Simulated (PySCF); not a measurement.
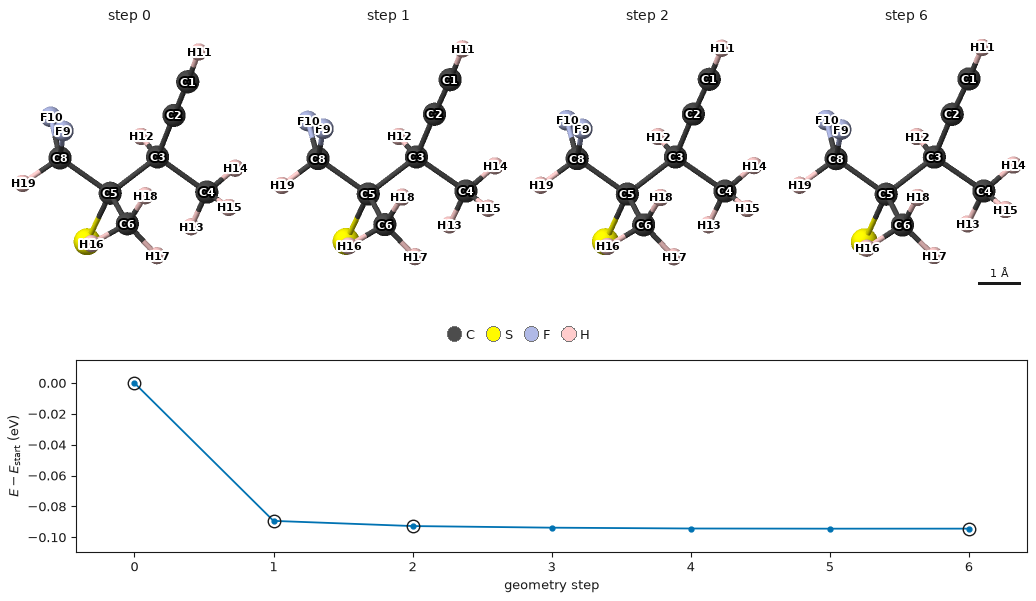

Frames of a relaxation of C₇H₉F₂S (charge −1), marked on the history of the run. Style: ball-and-stick. Shown at a tilt.

The start comes from GFN2-xTB.

Theory: PBE0-D3(BJ)/def2-SVP geometry optimisation, gas phase in PySCF. 

### What happens along the run?

The energy falls by 0.094 eV in 6 geometry steps. The largest move after the best rigid fit is that of an H atom, 0.20 Å. Largest moves by element: H 0.20 Å, C 0.13 Å, F 0.10 Å, S 0.03 Å. Near-neighbour distances that change, for instance: C–H 1.050 → 1.072 Å, C–C 1.447 → 1.464 Å, C–C 1.198 → 1.215 Å, C–C 1.553 → 1.566 Å. Bond angles that change, for instance: C–C–C 111.5° → 114.8°, C–C–H 106.3° → 103.9°. From step 0 to 1: F and H atoms move most (0.14 Å), energy −0.089 eV. From step 1 to 2: an H atom moves most (0.02 Å), energy −0.003 eV. From step 2 to 6: an H atom moves most (0.05 Å), energy −0.002 eV.

Limits of the set-up: the basis has no diffuse functions, which an anion needs.

Time and hardware: the PBE0-D3(BJ)/def2-SVP geometry optimisation behind this (19 atoms in its input) took 5.9 min of wall time on one thread (processor not recorded).
